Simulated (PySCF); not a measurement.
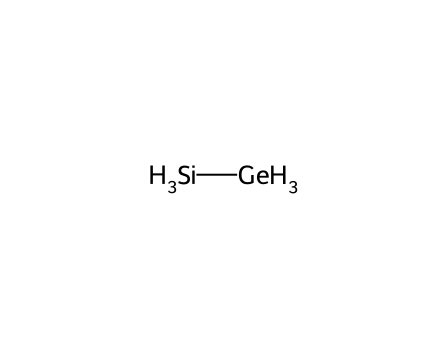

A structural formula.

Transcribe the drawing into SMILES.

[SiH3][GeH3]

Give the formula, hydrogens included.

GeH6Si.

An optimisation with PBE0-D3(BJ)/def2-SVP gave a structure of which point group?

C3v.

The parts below concern this one geometry. Atoms keep their numbers from picture to picture. Computed geometry: PBE0-D3(BJ)/def2-SVP optimisation. No frequency run is at hand to confirm it as a minimum.

**Geometry**

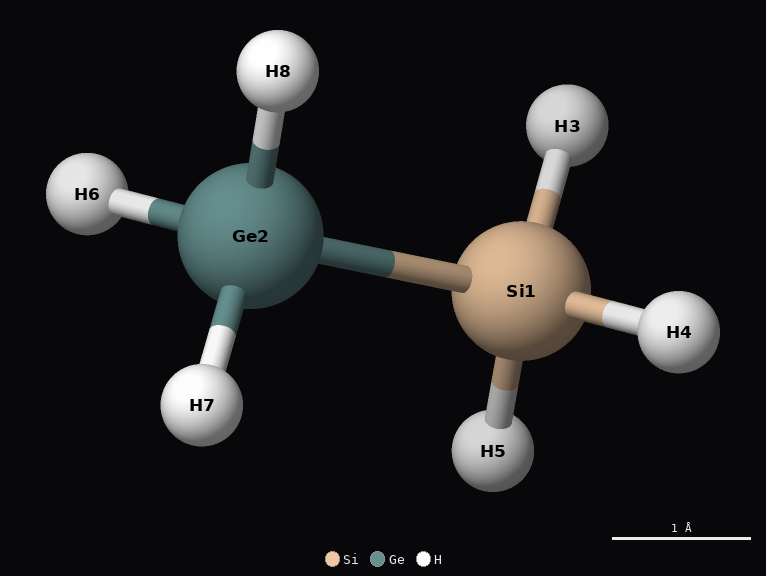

Numbered structure. No frequency run is at hand to confirm it as a minimum.

Give the bond lengths.

```tsv
bond	length (Å)
Si1–Ge2	2.381
Si1–H3	1.495
Si1–H4	1.495
Si1–H5	1.495
Ge2–H6	1.540
Ge2–H7	1.540
Ge2–H8	1.540
```

**Quadrupole coupling**

No frequency run is at hand to confirm it as a minimum. Electric field gradients from the ground-state density, PBE0/pcSseg-1 in acetonitrile (IEF-PCM) (PySCF 2.14.0), non-relativistic apart from any core potentials.

Give the largest field-gradient component, the quadrupole coupling constant and the asymmetry for 2H at H3 (Q = 2.86 mb), 2H at H6 (Q = 2.86 mb).

| atom | V_zz (a.u.) | e²qQ/h (MHz) | η |
| --- | --- | --- | --- |
| H3 | 0.141 | 0.095 | 0.01 |
| H6 | 0.134 | 0.090 | 0.01 |

**NMR shielding**

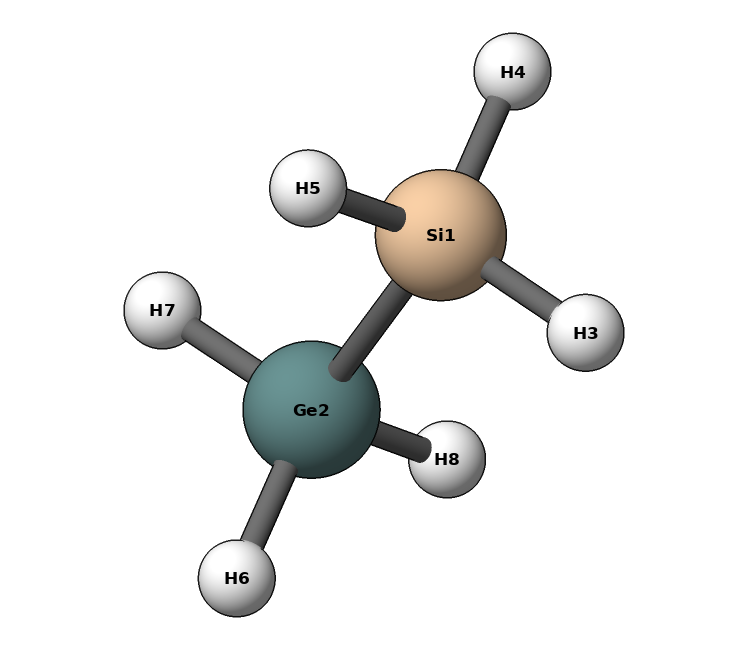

No frequency run is at hand to confirm it as a minimum. Method: GIAO PBE0/pcSseg-1 NMR shielding, non-relativistic, IEF-PCM acetonitrile (PySCF 2.14.0). Principal shieldings σ11 ≤ σ22 ≤ σ33, span Ω = σ33 − σ11, skew κ = 3(σiso − σ22)/Ω.

Give the shielding tensors of the Si atoms.

| atom | σ11 | σ22 | σ33 | σiso | Ω | κ |
| --- | --- | --- | --- | --- | --- | --- |
| Si1 | 447.6 | 447.8 | 462.9 | 452.8 | 15.3 | 0.97 |

Shieldings and span in ppm.

**Levels of theory compared**

No frequency run is at hand to confirm it as a minimum. Program: PySCF 2.14.0.

Compare HOMO–LUMO gap (eV) at these levels: B3LYP/def2-SVPD; B3LYP/def2-SVPD in acetonitrile (IEF-PCM); B3LYP/def2-SVPD in dimethylsulfoxide (IEF-PCM); PBE0/pcSseg-1 in acetonitrile (IEF-PCM); PBE0/pcSseg-1 in dimethylsulfoxide (IEF-PCM).

| level | HOMO–LUMO gap (eV) |
| --- | --- |
| B3LYP/def2-SVPD | 7.89 |
| B3LYP/def2-SVPD in acetonitrile (IEF-PCM) | 7.87 |
| B3LYP/def2-SVPD in dimethylsulfoxide (IEF-PCM) | 7.87 |
| PBE0/pcSseg-1 in acetonitrile (IEF-PCM) | 8.90 |
| PBE0/pcSseg-1 in dimethylsulfoxide (IEF-PCM) | 8.90 |

**Polarisability**

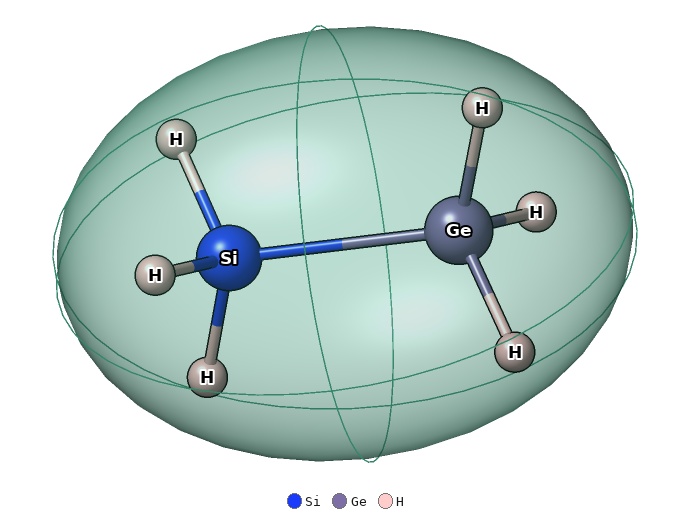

The ellipsoid shows the static dipole polarisability: its half-axes are proportional to the principal values. No frequency run is at hand to confirm it as a minimum. Level of theory: B3LYP/def2-SVPD (PySCF 2.14.0).

Give the principal values, the mean and the anisotropy.

Principal values 59.5, 59.5, 80.0 bohr³; mean 66.3 bohr³ (9.82 Å³); anisotropy 20.5 bohr³, so the longest axis is 1.34 times the shortest.

Wall time of the runs with 8 atoms in the input: PBE0/pcSseg-1 NMR shielding (2 runs), 3.9 to 5.1 s each; TDDFT B3LYP/def2-SVPD (3 runs), 5 to 5.9 s each; PBE0-D3(BJ)/def2-SVP geometry optimisation, 8 s. They ran on one thread (processor not recorded). The times give a sense of scale, and aren't a controlled comparison.
